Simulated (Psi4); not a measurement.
# Run report: P₂, geometry relaxation (part 1 of 3)

P₂ (diphosphorus), computed with MN15/cc-pVDZ, RKS (Psi4 1.11).

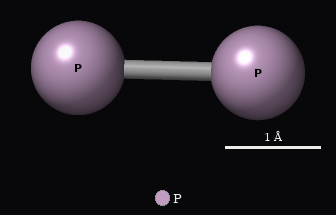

Figure 1. The input geometry (ball-and-stick view, seen at a tilt).

**Input (job.py)**
```python
import psi4

psi4.set_memory(1600000000)
psi4.set_num_threads(1)
psi4.set_output_file('p2.out', False)

mol = psi4.geometry("""
0 1
P      0.00000000     0.00000000     0.00000000
P      0.00000000     0.00000000     3.57800744
units bohr
symmetry c1
""")

psi4.set_options({
    'basis': 'cc-pVDZ',
    'puream': True,
    'scf_type': 'pk',
    'dft_radial_points': 99,
    'dft_spherical_points': 590,
    'g_convergence': 'gau_tight',
    'geom_maxiter': 50,
})

E = psi4.optimize("mn15")
print(f'mn15 energy: {E:.10f} Eh')
print(mol.to_string(dtype='xyz', units='Angstrom'))
```

Run as:
```bash
python job.py
```

**What the program printed**
```
Psi4 1.11 release

gradient() will perform analytic gradient computation.

   => Loading Basis Set <=

    Name: CC-PVDZ
    Role: ORBITAL
    Keyword: BASIS

         ---------------------------------------------------------
                                   SCF
                              RKS Reference
                        1 Threads,   1525 MiB Core
         ---------------------------------------------------------

  ==> Geometry <==

    Molecular point group: c1
    Full point group: D_inf_h

    Geometry (in Bohr), charge = 0, multiplicity = 1:

       Center              X                  Y                   Z               Mass
    ------------   -----------------  -----------------  -----------------  -----------------
         P            0.000000000000     0.000000000000    -1.789003720000    30.973761998420
         P            0.000000000000     0.000000000000     1.789003720000    30.973761998420

  Running in c1 symmetry.

  Rotational constants: A = ************  B =      0.30363  C =      0.30363 [cm^-1]
  Rotational constants: A = ************  B =   9102.66362  C =   9102.66362 [MHz]
  Nuclear repulsion =   62.884162141373302

  Charge       = 0
  Multiplicity = 1
  Electrons    = 30
  Nalpha       = 15
  Nbeta        = 15

  ==> Algorithm <==

  SCF Algorithm Type is PK.
  DIIS enabled.
  MOM disabled.
  Fractional occupation disabled.
  Guess Type is SAD.
  Energy threshold   = 1.00e-08
  Density threshold  = 1.00e-08
  Integral threshold = 1.00e-12

  ==> Primary Basis <==

  Basis Set: CC-PVDZ
    Blend: CC-PVDZ
    Number of shells: 16
    Number of basis functions: 36
    Number of Cartesian functions: 38
    Spherical Harmonics?: true
    Max angular momentum: 2

  ==> DFT Potential <==

   => LibXC <=

    Version 7.1.2

   => Composite Functional: MN15 <=

   MN15 Hybrid Meta-GGA Exchange-Correlation Functional

    Deriv               =              1
    GGA                 =           TRUE
    Meta                =           TRUE

    Exchange Hybrid     =           TRUE
    MP2 Hybrid          =          FALSE

   => Exchange Functionals <=

    1.0000   XC_HYB_MGGA_X_MN15

   => Exact (HF) Exchange <=

    0.4400               HF

   => Correlation Functionals <=

    1.0000   XC_MGGA_C_MN15

   => LibXC Density Thresholds  <==

    XC_MGGA_C_MN15:  1.00E-15
    XC_HYB_MGGA_X_MN15:  1.00E-15

   => Molecular Quadrature <=

    Radial Scheme          =       TREUTLER
    Pruning Scheme         =           NONE
    Nuclear Scheme         =       TREUTLER

    Blocking Scheme        =         OCTREE
    BS radius alpha        =              1
    Pruning alpha          =              1
    Radial Points          =             99
    Spherical Points       =            590
    Total Points           =         105512
    Total Blocks           =            866
    Max Points             =            255
    Max Functions          =             36
    Weights Tolerance      =       1.00E-15

  ==> Integral Setup <==

  Using in-core PK algorithm.
   Calculation information:
      Number of atoms:                   2
      Number of AO shells:              16
      Number of primitives:            100
      Number of atomic orbitals:        38
      Number of basis functions:        36

      Integral cutoff                 1.00e-12
      Number of threads:                 1

  Performing in-core PK
  Using 444222 doubles for integral storage.
  We computed 9316 shell quartets total.
  Whereas there are 9316 unique shell quartets.

  ==> DiskJK: Disk-Based J/K Matrices <==

    J tasked:                  Yes
    K tasked:                  Yes
    wK tasked:                  No
    Memory [MiB]:              869
    Schwarz Cutoff:          1E-12

  Cached 100.0% of DFT collocation blocks in 0.269 [GiB].

  Minimum eigenvalue in the overlap matrix is 1.1463302979E-02.
  Reciprocal condition number of the overlap matrix is 3.7940015856E-03.
    Using symmetric orthogonalization.

  ==> Pre-Iterations <==

  SCF Guess: Superposition of Atomic Densities via on-the-fly atomic UHF (no occupation information).

   -------------------------
    Irrep   Nso     Nmo
   -------------------------
     A         36      36
   -------------------------
    Total      36      36
   -------------------------

  ==> Iterations <==

                        Total Energy        Delta E     RMS |[F,P]|

   @RKS iter SAD:  -682.04759704428125   -6.82048e+02   0.00000e+00
   @RKS iter   1:  -682.39698262417187   -3.49386e-01   5.45732e-03 DIIS/ADIIS
   @RKS iter   2:  -682.41489778233756   -1.79152e-02   3.23310e-03 DIIS/ADIIS
   @RKS iter   3:  -682.42492385135631   -1.00261e-02   2.46453e-04 DIIS/ADIIS
   @RKS iter   4:  -682.42498419451999   -6.03432e-05   1.91272e-05 DIIS
   @RKS iter   5:  -682.42498476970366   -5.75184e-07   1.43940e-06 DIIS
   @RKS iter   6:  -682.42498477288791   -3.18425e-09   1.70940e-07 DIIS
   @RKS iter   7:  -682.42498477292747   -3.95630e-11   1.09608e-08 DIIS
   @RKS iter   8:  -682.42498477292793   -4.54747e-13   6.89035e-10 DIIS
  Energy and wave function converged.

  ==> Post-Iterations <==

   Electrons on quadrature grid:
      Ntotal   =   29.9999997434 ; deviation = -2.566e-07

    Orbital Energies [Eh]
    ---------------------

    Doubly Occupied:

       1A    -76.145860     2A    -76.145854     3A     -6.391104
       4A     -6.390976     5A     -4.755057     6A     -4.755057
       7A     -4.754862     8A     -4.754862     9A     -4.749532
      10A     -4.747555    11A     -0.714247    12A     -0.485375
      13A     -0.325810    14A     -0.311713    15A     -0.311713

    Virtual:

      16A     -0.064807    17A     -0.064807    18A      0.118190
      19A      0.262385    20A      0.348878    21A      0.348878
      22A      0.385704    23A      0.423277    24A      0.433214
      25A      0.433217    26A      0.460608    27A      0.460608
      28A      0.486323    29A      0.486323    30A      0.571001
      31A      0.571005    32A      0.635194    33A      0.772334
      34A      0.808357    35A      0.808357    36A      1.165477

    Final Occupation by Irrep:
              A
    DOCC [    15 ]
    NA   [    15 ]
    NB   [    15 ]

  @RKS Final Energy:  -682.42498477292793

   => Energetics <=

    Nuclear Repulsion Energy =             62.8841621413733023
    One-Electron Energy =               -1069.0277920281255319
    Two-Electron Energy =                 349.9928888384116021
    DFT Exchange-Correlation Energy =     -26.2742437245871905
    Empirical Dispersion Energy =           0.0000000000000000
    VV10 Nonlocal Energy =                  0.0000000000000000
    Total Energy =                       -682.4249847729279281

Computation Completed

Properties will be evaluated at   0.000000,   0.000000,   0.000000 [a0]

Properties computed using the SCF density matrix

 Multipole Moments:

 ------------------------------------------------------------------------------------
     Multipole            Electronic (a.u.)      Nuclear  (a.u.)        Total (a.u.)
 ------------------------------------------------------------------------------------

 L = 1.  Multiply by 2.5417464519 to convert [e a0] to [Debye]
 Dipole X            :         -0.0000000            0.0000000           -0.0000000
 Dipole Y            :         -0.0000000            0.0000000           -0.0000000
 Dipole Z            :         -0.0000000            0.0000000           -0.0000000
 Magnitude           :                                                    0.0000000

 ------------------------------------------------------------------------------------

	total time  =          3 seconds =       0.05 minutes

         ------------------------------------------------------------
                                   SCF GRAD
         ------------------------------------------------------------

  ==> Geometry <==

    Molecular point group: c1
    Full point group: D_inf_h

    Geometry (in Bohr), charge = 0, multiplicity = 1:

       Center              X                  Y                   Z               Mass
    ------------   -----------------  -----------------  -----------------  -----------------
         P            0.000000000000     0.000000000000    -1.789003720000    30.973761998420
         P            0.000000000000     0.000000000000     1.789003720000    30.973761998420

  Nuclear repulsion =   62.884162141373302

  ==> Basis Set <==

  Basis Set: CC-PVDZ
    Blend: CC-PVDZ
    Number of shells: 16
    Number of basis functions: 36
    Number of Cartesian functions: 38
    Spherical Harmonics?: true
    Max angular momentum: 2

  ==> DirectJKGrad: Integral-Direct SCF Gradients <==

    Gradient:                    1
    J tasked:                  Yes
    K tasked:                  Yes
    wK tasked:                  No
    Integrals threads:           1
    Schwarz Cutoff:          1E-12

   => Molecular Quadrature <=

    Radial Scheme          =       TREUTLER
    Pruning Scheme         =           NONE
    Nuclear Scheme         =       TREUTLER

    Blocking Scheme        =         OCTREE
    BS radius alpha        =              1
    Pruning alpha          =              1
    Radial Points          =             99
    Spherical Points       =            590
    Total Points           =         105512
    Total Blocks           =            866
    Max Points             =            255
    Max Functions          =             36
    Weights Tolerance      =       1.00E-15

  -Total Gradient:
     Atom            X                  Y                   Z
    ------   -----------------  -----------------  -----------------
       1       -0.000000000000     0.000000000000    -0.010352432526
       2       -0.000000000000    -0.000000000000     0.010352432526

	total time  =          2 seconds =       0.03 minutes

    			-----------------------------------------

    			 OPTKING 3.0: for geometry optimizations

    			        with contributions from

    			-----------------------------------------

	                            ===> Fragment 1 <==

	 Z (Atomic Numbers)          Masses                          Geom
	      15.000000            30.973762          0.00000000  0.00000000 -1.78900372
	      15.000000            30.973762          0.00000000  0.00000000  1.78900372

	 - Coordinate -           - BOHR/RAD -       - ANG/DEG -
	 R(1,2)           =         3.578007           1.893400

	        --- Internal Coordinate Step in ANG or DEG, aJ/ANG or AJ/DEG ---
	-------------------------------------------------------------------------------
	           Coordinate      Previous         Force          Change          New
	           ----------      --------        ------          ------        ------
	               R(1,2)       1.89340       -0.08529       -0.01087       1.88253
	-------------------------------------------------------------------------------

	                                 ==> Convergence Check <==

	Measures of convergence in internal coordinates in au.

	Criteria marked as inactive (o), active & met (*), and active & unmet ( ).

	----------------------------------------------------------------------------------------------~
	   Step    Total Energy     Delta E     Max Force     RMS Force      Max Disp      RMS Disp   ~
	----------------------------------------------------------------------------------------------~
	  Convergence Criteria              o    1.50e-05 *    1.00e-05 *    6.00e-05 *    4.00e-05 *~
	----------------------------------------------------------------------------------------------~
	     1    -682.42498477   -6.82e+02 o    1.04e-02      1.04e-02      2.05e-02      2.05e-02    ~
	----------------------------------------------------------------------------------------------

Next Geometry in Ang
	Fragment 1 (Ang)

	    P   0.0000000000   0.0000000000  -0.9412635118
	    P   0.0000000000   0.0000000000   0.9412635118

    Structure for next step:
    Molecular point group: c1
    Full point group: D_inf_h

    Geometry (in Bohr), charge = 0, multiplicity = 1:

    P            0.000000000000     0.000000000000    -1.778730249141
    P            0.000000000000     0.000000000000     1.778730249141

gradient() will perform analytic gradient computation.

  ==> Geometry <==

    Molecular point group: c1
    Full point group: D_inf_h

    Geometry (in Bohr), charge = 0, multiplicity = 1:

       Center              X                  Y                   Z               Mass
    ------------   -----------------  -----------------  -----------------  -----------------
         P            0.000000000000     0.000000000000    -1.778730249141    30.973761998420
         P            0.000000000000     0.000000000000     1.778730249141    30.973761998420

  Running in c1 symmetry.

  Rotational constants: A = ************  B =      0.30715  C =      0.30715 [cm^-1]
  Rotational constants: A = ************  B =   9208.11638  C =   9208.11638 [MHz]
  Nuclear repulsion =   63.247364266914055

  Charge       = 0
  Multiplicity = 1
  Electrons    = 30
  Nalpha       = 15
  Nbeta        = 15

  ==> Algorithm <==

  SCF Algorithm Type is PK.
  DIIS enabled.
  MOM disabled.
  Fractional occupation disabled.
  Guess Type is READ.
  Energy threshold   = 1.00e-08
  Density threshold  = 1.00e-08
  Integral threshold = 1.00e-12

   => Molecular Quadrature <=

    Radial Scheme          =       TREUTLER
    Pruning Scheme         =           NONE
    Nuclear Scheme         =       TREUTLER

    Blocking Scheme        =         OCTREE
    BS radius alpha        =              1
    Pruning alpha          =              1
    Radial Points          =             99
    Spherical Points       =            590
    Total Points           =         105512
    Total Blocks           =            868
    Max Points             =            256
    Max Functions          =             36
    Weights Tolerance      =       1.00E-15

   => Loading Basis Set <=

    Name: CC-PVDZ
    Role: ORBITAL
    Keyword: BASIS

  Reading orbitals from file scr/p2.default.10660.180.npy, no projection.

  ==> DiskJK: Disk-Based J/K Matrices <==

    J tasked:                  Yes
    K tasked:                  Yes
    wK tasked:                  No
    Memory [MiB]:              869
    Schwarz Cutoff:          1E-12

  Cached 100.0% of DFT collocation blocks in 0.269 [GiB].

  Minimum eigenvalue in the overlap matrix is 1.1195019378E-02.
  Reciprocal condition number of the overlap matrix is 3.6976674218E-03.
    Using symmetric orthogonalization.

  ==> Pre-Iterations <==

  SCF Guess: Orbitals guess was supplied from a previous computation.

   -------------------------------------------------------
    Irrep   Nso     Nmo     Nalpha   Nbeta   Ndocc  Nsocc
   -------------------------------------------------------
     A         36      36      15      15      15       0
   -------------------------------------------------------
    Total      36      36      15      15      15       0
   -------------------------------------------------------

  ==> Iterations <==

                        Total Energy        Delta E     RMS |[F,P]|

   @RKS iter   0:  -682.43100239810167   -6.82431e+02   7.52575e-04
   @RKS iter   1:  -682.42509905319594    5.90334e-03   1.04388e-04 DIIS/ADIIS
   @RKS iter   2:  -682.42510608753184   -7.03434e-06   7.19342e-05 DIIS
   @RKS iter   3:  -682.42511133674054   -5.24921e-06   1.41627e-06 DIIS
   @RKS iter   4:  -682.42511133955770   -2.81716e-09   1.99825e-07 DIIS
   @RKS iter   5:  -682.42511133962637   -6.86668e-11   4.28715e-08 DIIS
   @RKS iter   6:  -682.42511133962785   -1.47793e-12   2.90218e-09 DIIS
  Energy and wave function converged.

  ==> Post-Iterations <==

   Electrons on quadrature grid:
      Ntotal   =   29.9999997332 ; deviation = -2.668e-07

    Final Occupation by Irrep:
              A
    DOCC [    15 ]
    NA   [    15 ]
    NB   [    15 ]

  @RKS Final Energy:  -682.42511133962785

   => Energetics <=

    Nuclear Repulsion Energy =             63.2473642669140546
    One-Electron Energy =               -1069.7654941233181489
    Two-Electron Energy =                 350.3708240428868521
    DFT Exchange-Correlation Energy =     -26.2778055261106296
    Empirical Dispersion Energy =           0.0000000000000000
    VV10 Nonlocal Energy =                  0.0000000000000000
    Total Energy =                       -682.4251113396279607

Computation Completed

Properties will be evaluated at   0.000000,   0.000000,   0.000000 [a0]

Properties computed using the SCF density matrix

 Multipole Moments:

 ------------------------------------------------------------------------------------
     Multipole            Electronic (a.u.)      Nuclear  (a.u.)        Total (a.u.)
 ------------------------------------------------------------------------------------

 L = 1.  Multiply by 2.5417464519 to convert [e a0] to [Debye]
 Dipole X            :          0.0000000            0.0000000            0.0000000
 Dipole Y            :         -0.0000000            0.0000000           -0.0000000
 Dipole Z            :          0.0000000            0.0000000            0.0000000
 Magnitude           :                                                    0.0000000

 ------------------------------------------------------------------------------------

	total time  =          2 seconds =       0.03 minutes

         ------------------------------------------------------------
                                   SCF GRAD
         ------------------------------------------------------------

  ==> Geometry <==
```

Cost: the Psi4 run behind this (2 atoms in its input) took 19 s of wall time on one thread of Intel Xeon 6975P-C (Granite Rapids). The host was shared, so the time is rough.
